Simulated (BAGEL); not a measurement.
# SiPNH6O (SMILES N[SiH](O)P): levels of theory compared

Wanted: a comparison of 3 runs (HF/STO-3G, HF/3-21G, HF/6-31G*) of SiPNH6O. 

The results are computed with BAGEL 1.2.2.

## (1) The system as given

SiPNH6O has 10 atoms, charge 0, and is taken as a singlet. As SMILES, `N[SiH](O)P`. One bond was lengthened or shortened from a relaxed shape.

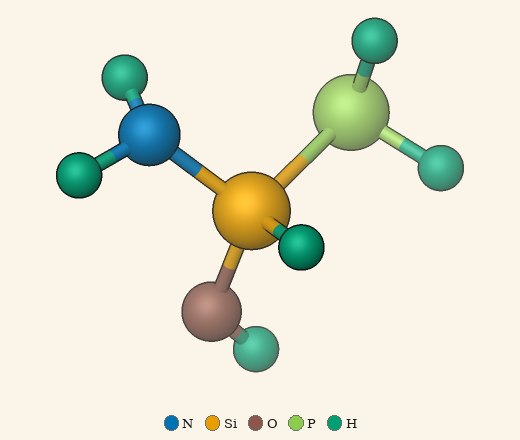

Viewed from a chosen angle; nitrogen blue, silicon amber, oxygen brown, phosphorus green, hydrogen teal.

## (2) A single-point energy at HF/STO-3G (density fitting with qzvpp-jkfit) (run 1)

The input, hf.json:

```json
{ "bagel": [

{
  "title": "molecule",
  "basis": "sto-3g",
  "df_basis": "qzvpp-jkfit",
  "angstrom": true,
  "geometry": [
    { "atom": "N", "xyz": [       0.435087,       1.511424,       0.076322 ] },
    { "atom": "Si", "xyz": [       0.071327,      -0.148736,       0.321782 ] },
    { "atom": "O", "xyz": [      -1.322833,      -0.331206,       1.154462 ] },
    { "atom": "P", "xyz": [      -0.167103,      -1.066396,      -1.713798 ] },
    { "atom": "H", "xyz": [       0.087917,       1.974544,      -0.748488 ] },
    { "atom": "H", "xyz": [       0.362730,       2.221720,       0.987520 ] },
    { "atom": "H", "xyz": [       1.164567,      -0.693156,       1.128302 ] },
    { "atom": "H", "xyz": [      -1.823543,      -1.141766,       1.135162 ] },
    { "atom": "H", "xyz": [       0.147947,      -2.348766,      -1.300788 ] },
    { "atom": "H", "xyz": [       1.128827,      -0.811376,      -2.110018 ] }
  ]
},

{ "title": "hf" },

{ "title": "print", "file": "orbitals.molden", "orbitals": true }

]}
```

Command:

```bash
$ BAGEL_NUM_THREADS=1 BAGEL hf.json > hf.out
```

Output:

```text
* using 1 threads per process

  ===============================================================
  ===============================================================

  *** Geometry ***

  { "atom" : "N", "xyz" : [      0.822195,      2.856177,      0.144228 ] },
  { "atom" : "Si", "xyz" : [      0.134788,     -0.281070,      0.608080 ] },
  { "atom" : "O", "xyz" : [     -2.499792,     -0.625889,      2.181617 ] },
  { "atom" : "P", "xyz" : [     -0.315779,     -2.015196,     -3.238609 ] },
  { "atom" : "H", "xyz" : [      0.166139,      3.731347,     -1.414437 ] },
  { "atom" : "H", "xyz" : [      0.685460,      4.198442,      1.866142 ] },
  { "atom" : "H", "xyz" : [      2.200713,     -1.309875,      2.132182 ] },
  { "atom" : "H", "xyz" : [     -3.445997,     -2.157625,      2.145145 ] },
  { "atom" : "H", "xyz" : [      0.279579,     -4.438524,     -2.458133 ] },
  { "atom" : "H", "xyz" : [      2.133174,     -1.533278,     -3.987356 ] },

  Number of auxiliary basis functions:      518

  Since a DF basis is specified, we compute 2- and 3-index integrals:
    o Being stored without compression. Storage requirement is 0.005 GB

  Number of basis functions:       34
  Number of electrons      :       50

    * METHOD: MOLECULE                             0.18

  *** RHF ***

  === Nuclear Repulsion ===
   229.4601139666

      * DIIS with orbital gradients will be used.

  === RHF iteration (sto-3g) ===
      0       -753.52797600          0.01337495           0.03
      1       -753.59575794          0.00285045           0.03
      2       -753.59925983          0.00056181           0.03
      3       -753.59952169          0.00008296           0.03
      4       -753.59952913          0.00002677           0.03
      5       -753.59952989          0.00000602           0.03
      6       -753.59952993          0.00000180           0.03
      7       -753.59952993          0.00000037           0.03
      8       -753.59952993          0.00000010           0.03
      9       -753.59952993          0.00000003           0.03
     10       -753.59952993          0.00000001           0.03
    * SCF iteration converged.

    * Permanent dipole moment:
           (    0.077145,     0.353830,     0.048768) a.u.

    * METHOD: HF                                   0.38

    * METHOD: PRINT                                0.00

  ===============================================================
```

It took 0.72 s on 1 thread of Arm Neoverse V2, shared host.

## (3) The energy at HF/3-21G (density fitting with qzvpp-jkfit) (run 2)

The input, job.json:

```json
{ "bagel": [

{
  "title": "molecule",
  "basis": "3-21g",
  "df_basis": "qzvpp-jkfit",
  "angstrom": true,
  "geometry": [
    { "atom": "N", "xyz": [       0.435087,       1.511424,       0.076322 ] },
    { "atom": "Si", "xyz": [       0.071327,      -0.148736,       0.321782 ] },
    { "atom": "O", "xyz": [      -1.322833,      -0.331206,       1.154462 ] },
    { "atom": "P", "xyz": [      -0.167103,      -1.066396,      -1.713798 ] },
    { "atom": "H", "xyz": [       0.087917,       1.974544,      -0.748488 ] },
    { "atom": "H", "xyz": [       0.362730,       2.221720,       0.987520 ] },
    { "atom": "H", "xyz": [       1.164567,      -0.693156,       1.128302 ] },
    { "atom": "H", "xyz": [      -1.823543,      -1.141766,       1.135162 ] },
    { "atom": "H", "xyz": [       0.147947,      -2.348766,      -1.300788 ] },
    { "atom": "H", "xyz": [       1.128827,      -0.811376,      -2.110018 ] }
  ]
},

{
  "title": "hf",
  "charge": 0
},

{
  "title": "print",
  "file": "orbitals.molden",
  "orbitals": true
}

]}
```

Command:

```bash
$ BAGEL_NUM_THREADS=1 BAGEL job.json > job.out
```

Output:

```text
* using 1 threads per process

  ===============================================================
  ===============================================================

  *** Geometry ***

  { "atom" : "N", "xyz" : [      0.822195,      2.856177,      0.144228 ] },
  { "atom" : "Si", "xyz" : [      0.134788,     -0.281070,      0.608080 ] },
  { "atom" : "O", "xyz" : [     -2.499792,     -0.625889,      2.181617 ] },
  { "atom" : "P", "xyz" : [     -0.315779,     -2.015196,     -3.238609 ] },
  { "atom" : "H", "xyz" : [      0.166139,      3.731347,     -1.414437 ] },
  { "atom" : "H", "xyz" : [      0.685460,      4.198442,      1.866142 ] },
  { "atom" : "H", "xyz" : [      2.200713,     -1.309875,      2.132182 ] },
  { "atom" : "H", "xyz" : [     -3.445997,     -2.157625,      2.145145 ] },
  { "atom" : "H", "xyz" : [      0.279579,     -4.438524,     -2.458133 ] },
  { "atom" : "H", "xyz" : [      2.133174,     -1.533278,     -3.987356 ] },

  Number of auxiliary basis functions:      518

  Since a DF basis is specified, we compute 2- and 3-index integrals:
    o Being stored without compression. Storage requirement is 0.013 GB

  Number of basis functions:       56
  Number of electrons      :       50

    * METHOD: MOLECULE                             0.18

  *** RHF ***

  === Nuclear Repulsion ===
   229.4601139666

      * DIIS with orbital gradients will be used.

  === RHF iteration (3-21g) ===
      0       -758.33777042          0.02670790           0.05
      1       -758.46402032          0.01431348           0.04
      2       -758.50834166          0.00130679           0.04
      3       -758.50918336          0.00031012           0.05
      4       -758.50923021          0.00010897           0.05
      5       -758.50923915          0.00003014           0.05
      6       -758.50923995          0.00000902           0.04
      7       -758.50924002          0.00000268           0.04
      8       -758.50924003          0.00000085           0.04
      9       -758.50924003          0.00000040           0.04
     10       -758.50924003          0.00000009           0.04
     11       -758.50924003          0.00000003           0.05
     12       -758.50924003          0.00000001           0.05
     13       -758.50924003          0.00000000           0.05
    * SCF iteration converged.

    * Permanent dipole moment:
           (    0.004956,     0.230384,    -0.241864) a.u.

    * METHOD: HF                                   0.76

    * METHOD: PRINT                                0.01

  ===============================================================
```

Run time: 1.1 s. Hardware: 1 thread of Arm Neoverse V2, shared host; peak memory 0.093 GiB.

## (4) A single-point energy at HF/6-31G(d) (density fitting with qzvpp-jkfit, spherical functions) (run 3)

The input, calc.json:

```json
{ "bagel": [

{
  "title": "molecule",
  "basis": "6-31gs.json",
  "df_basis": "qzvpp-jkfit",
  "angstrom": true,
  "geometry": [
    { "atom": "N", "xyz": [    0.435087,    1.511424,    0.076322 ] },
    { "atom": "Si", "xyz": [    0.071327,   -0.148736,    0.321782 ] },
    { "atom": "O", "xyz": [   -1.322833,   -0.331206,    1.154462 ] },
    { "atom": "P", "xyz": [   -0.167103,   -1.066396,   -1.713798 ] },
    { "atom": "H", "xyz": [    0.087917,    1.974544,   -0.748488 ] },
    { "atom": "H", "xyz": [    0.362730,    2.221720,    0.987520 ] },
    { "atom": "H", "xyz": [    1.164567,   -0.693156,    1.128302 ] },
    { "atom": "H", "xyz": [   -1.823543,   -1.141766,    1.135162 ] },
    { "atom": "H", "xyz": [    0.147947,   -2.348766,   -1.300788 ] },
    { "atom": "H", "xyz": [    1.128827,   -0.811376,   -2.110018 ] }
  ]
},
{
  "title": "hf"
},
{
  "title": "print",
  "file": "orbitals.molden",
  "orbitals": true
}

]}
```

The basis set 6-31G* is read from a file made from the Basis Set Exchange's data (not shown).

Command:

```bash
$ BAGEL_NUM_THREADS=1 BAGEL calc.json > calc.out
```

Output:

```text
* using 1 threads per process

  ===============================================================
  ===============================================================

  *** Geometry ***

  { "atom" : "N", "xyz" : [      0.822195,      2.856177,      0.144228 ] },
  { "atom" : "Si", "xyz" : [      0.134788,     -0.281070,      0.608080 ] },
  { "atom" : "O", "xyz" : [     -2.499792,     -0.625889,      2.181617 ] },
  { "atom" : "P", "xyz" : [     -0.315779,     -2.015196,     -3.238609 ] },
  { "atom" : "H", "xyz" : [      0.166139,      3.731347,     -1.414437 ] },
  { "atom" : "H", "xyz" : [      0.685460,      4.198442,      1.866142 ] },
  { "atom" : "H", "xyz" : [      2.200713,     -1.309875,      2.132182 ] },
  { "atom" : "H", "xyz" : [     -3.445997,     -2.157625,      2.145145 ] },
  { "atom" : "H", "xyz" : [      0.279579,     -4.438524,     -2.458133 ] },
  { "atom" : "H", "xyz" : [      2.133174,     -1.533278,     -3.987356 ] },

  Number of auxiliary basis functions:      518

  Since a DF basis is specified, we compute 2- and 3-index integrals:
    o Being stored without compression. Storage requirement is 0.024 GB

  Number of basis functions:       76
  Number of electrons      :       50

    * METHOD: MOLECULE                             0.24

  *** RHF ***

  === Nuclear Repulsion ===
   229.4601139666

      * DIIS with orbital gradients will be used.

  === RHF iteration (6-31gs.json) ===
      0       -762.21620382          0.02408695           0.07
      1       -762.39371503          0.01426761           0.06
      2       -762.48099105          0.00161897           0.06
      3       -762.48280055          0.00037921           0.06
      4       -762.48289173          0.00012773           0.06
      5       -762.48290525          0.00003075           0.06
      6       -762.48290651          0.00000823           0.06
      7       -762.48290661          0.00000230           0.06
      8       -762.48290662          0.00000079           0.06
      9       -762.48290662          0.00000038           0.06
     10       -762.48290662          0.00000012           0.07
     11       -762.48290662          0.00000006           0.07
     12       -762.48290662          0.00000002           0.07
     13       -762.48290662          0.00000001           0.06
    * SCF iteration converged.

    * Permanent dipole moment:
           (    0.121862,     0.142923,    -0.169278) a.u.

    * METHOD: HF                                   1.07

    * METHOD: PRINT                                0.01

  ===============================================================
```

Wall time 1.5 s (1 thread of Arm Neoverse V2, shared host); peak memory 0.12 GiB.

## (5) All runs side by side

| run | level | energy (Eh) | dipole moment (D) | HOMO energy (eV) | LUMO energy (eV) | wall time |
| --- | --- | --- | --- | --- | --- | --- |
| 1 | HF/STO-3G (density fitting with qzvpp-jkfit) | -753.599530 | 0.93 | -7.20 | 10.52 | 0.72 s |
| 2 | HF/3-21G (density fitting with qzvpp-jkfit) | -758.509240 | 0.85 | -9.92 | 4.35 | 1.1 s |
| 3 | HF/6-31G* (density fitting with qzvpp-jkfit, spherical functions) | -762.482907 | 0.64 | -9.86 | 4.00 | 1.5 s |

## (6) Outcome

| quantity | value |
| --- | --- |
| run 3: total energy | -762.48291 Eh |
| run 3: dipole moment | 0.64 D |
| run 3: HOMO energy | -9.86 eV |
| run 3: LUMO energy | 4.00 eV |
| run 3: HOMO–LUMO gap | 13.87 eV |

In words: The dipole moment (its size) runs from 0.64 D (HF/6-31G*) to 0.93 D (HF/STO-3G). The HOMO–LUMO gap runs from 13.87 eV (HF/6-31G*) to 17.71 eV (HF/STO-3G). In run 1 the basis is minimal, so the values are rough. All runs together took 3.3 s, the longest 1.5 s.
